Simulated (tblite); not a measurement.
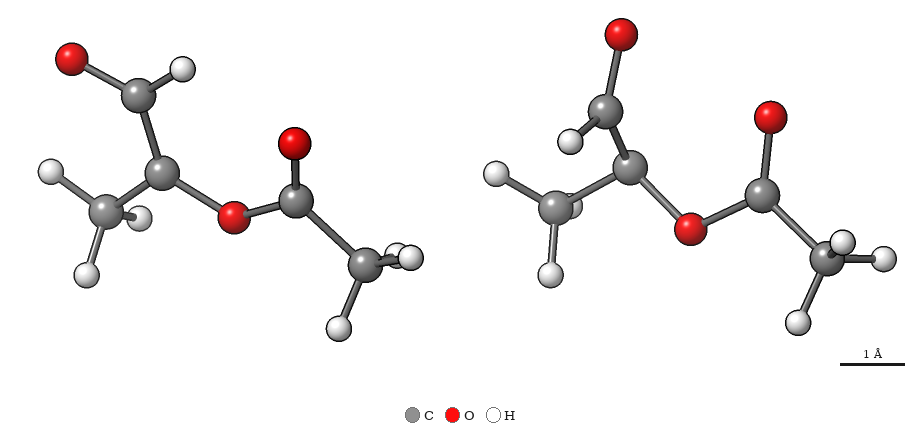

Two geometries of C₅H₇O₃ (multiplicity 2), drawn at one scale. One is the start of a relaxation, the other its converged end. A ball-and-stick model, seen at a tilt.

These are results of GFN2-xTB geometry optimisation, gas phase in tblite 0.8.0, not measurements. 

Which of the two is the end point?

The left one is the relaxed one. The energy falls by 36.0 kcal/mol in 121 geometry steps. The atom that moves furthest after the best rigid fit is an H atom (1.63 Å). By element the largest moves are H 1.63 Å, O 1.52 Å, C 0.45 Å. Some distances before and after: C–O 1.427 → 1.353 Å, C–O 1.255 → 1.199 Å, C–C 1.479 → 1.427 Å, C–O 1.409 → 1.361 Å. Among the angles between lasting bonds that change: C–C–O 111.3° → 126.6°, C–O–C 114.4° → 127.4°, C–C–C 113.4° → 120.1°. Among other motions, groups turn about C–C by about 35°.

The GFN2-xTB geometry optimisation behind this (15 atoms in its input) took 0.52 s (wall time) on one thread of Arm Neoverse V2, with a peak memory of 0.18 GiB. The host was shared with other jobs, which can slow a run.
